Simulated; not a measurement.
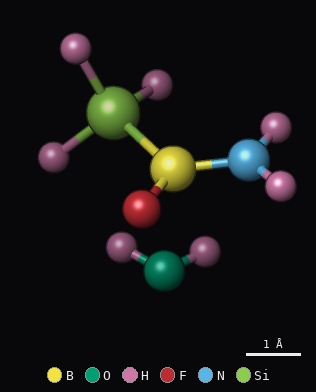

BSiNH₇OF, before the relaxation. The picture is a ball-and-stick view, seen at a tilt.

The run was meant to prepare an end point of a later path (reaction) calculation, from a guessed geometry; whether the relaxed structure still is that end point isn't judged here.

The calculation used RKS PBE/6-31G*.

The input:
```yaml
crystal:
  periodic: [false, false, false]
  atoms:
    - { symbol: B, position_ang: [-0.004561, 0.458676, -0.342293] }
    - { symbol: O, position_ang: [-0.292493, -0.284266, 2.144262] }
    - { symbol: H, position_ang: [-1.249846, -0.084759, 2.132646] }
    - { symbol: F, position_ang: [1.084269, -0.321787, -0.539188] }
    - { symbol: "N", position_ang: [-1.253845, 0.023389, -0.841955] }
    - { symbol: H, position_ang: [-1.370578, -0.888853, -1.281255] }
    - { symbol: H, position_ang: [-2.102636, 0.579852, -0.807375] }
    - { symbol: Si, position_ang: [0.183829, 2.275321, 0.421354] }
    - { symbol: H, position_ang: [1.026772, 2.302621, 1.675238] }
    - { symbol: H, position_ang: [0.823034, 3.280309, -0.500348] }
    - { symbol: H, position_ang: [-1.151929, 2.853142, 0.823879] }
    - { symbol: H, position_ang: [0.118485, 0.561056, 2.462735] }
basis:
  gaussian: { orbitals: "6-31G*" }
hamiltonian:
  xc: pbe
relax:
  f_tol: 0.03
  max_steps: 50
output:
  orbitals: {}
```

Command:
```bash
dft run input.yaml --threads 2 --pin off --max-ram 3072MiB --backend cpu --events-out ev --progress --plain --runs-dir out
```

**Predict the outcome.**

The largest move after the best rigid fit is that of H12, 1.16 Å. Largest moves by element: H 1.16 Å, F 0.36 Å, O 0.35 Å, N 0.22 Å, Si 0.20 Å, B 0.18 Å. Near-neighbour distances that change, for instance: B1–Si8 1.980 → 2.033 Å, O2–H12 0.992 → 0.978 Å, Si8–H9 1.511 → 1.498 Å, O2–H3 0.978 → 0.982 Å. Bond angles that change, for instance: B1–Si8–H10 114.6° → 111.4°, H9–Si8–H11 105.4° → 108.2°, H9–Si8–H10 105.0° → 107.4°. The energy falls by 0.119 eV in 24 accepted moves (28 points after the start). Largest force component: 0.82 eV/Å at the start, 0.027 eV/Å at the end. The line search rejected the trial steps at points 2, 15, 19, 23 of the run, counted from 0. The forces were under the threshold at step 12 (counted from 0), but the run went on from there.

The structure at the end:

```xyz
12

B     0.0949    0.5300   -0.4684
O    -0.4946   -0.2383    2.4297
H    -0.9700   -0.3811    1.5819
F     1.1549   -0.2045   -0.8673
N    -1.1957   -0.0326   -0.6388
H    -1.3370   -0.9187   -1.1280
H    -2.0515    0.5008   -0.4992
Si    0.3572    2.3658    0.3656
H     1.4857    2.3988    1.3506
H     0.6422    3.4102   -0.6816
H    -0.8982    2.8120    1.0730
H    -0.9774    0.5123    2.8302
```

After the run, drawn alike:

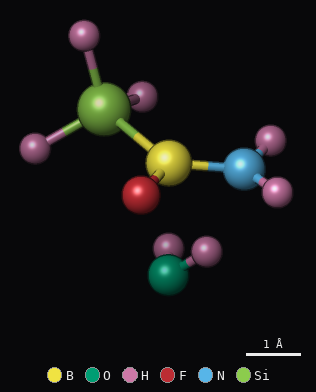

Cost: the PBE/6-31G* relaxation behind this (12 atoms in its input) took 42 s of wall time on 2 threads of AMD EPYC 9B14 (Zen 4), with a peak memory of 0.19 GiB. The host was shared, and the program was a development build.
